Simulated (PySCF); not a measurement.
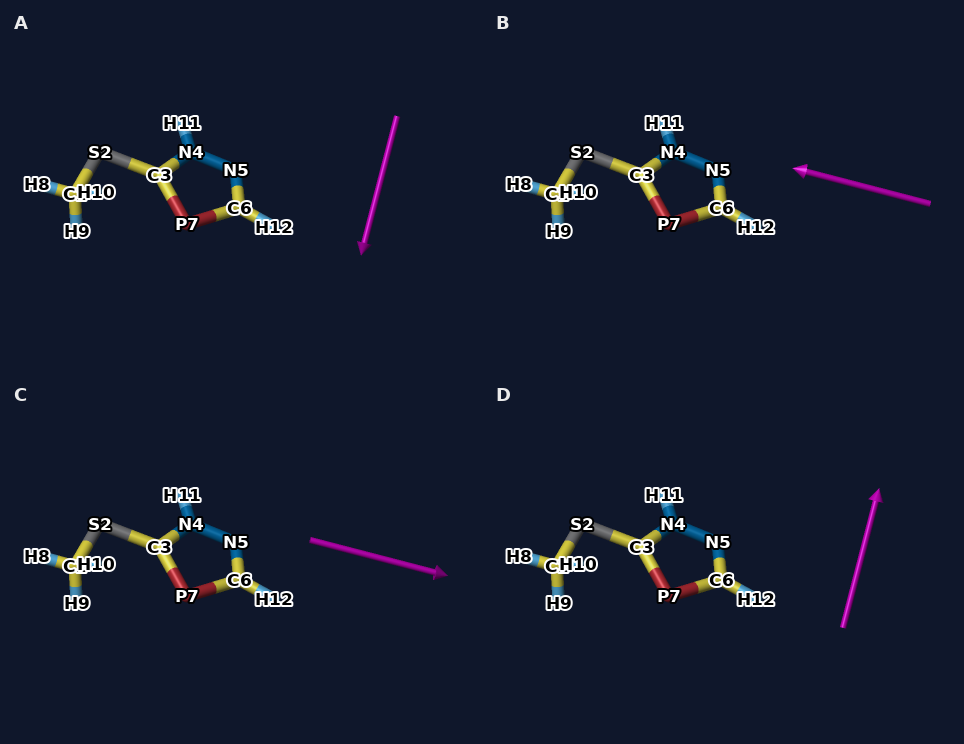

The same molecule four times, each with an arrow. The geometry was computed by an optimisation with GFN2-xTB. No frequency run is at hand to confirm it as a minimum. Method: PBE0/pcSseg-1, gas phase (PySCF 2.14.0).

Which arrow points along the dipole moment, from the negative to the positive end?

Answer. B. The dipole moment is 2.17 D; it points from the side of H12 to the side of H8 (the outermost atoms at the two ends).

The geometry is semi-empirical. Around P such bond lengths and angles can be off by a tenth of an ångström or more and by several degrees, and values that hang on the shape move with them.

The PBE0/pcSseg-1 NMR shielding run behind this (12 atoms in its input) took 51 s (wall time) on one thread (processor not recorded).
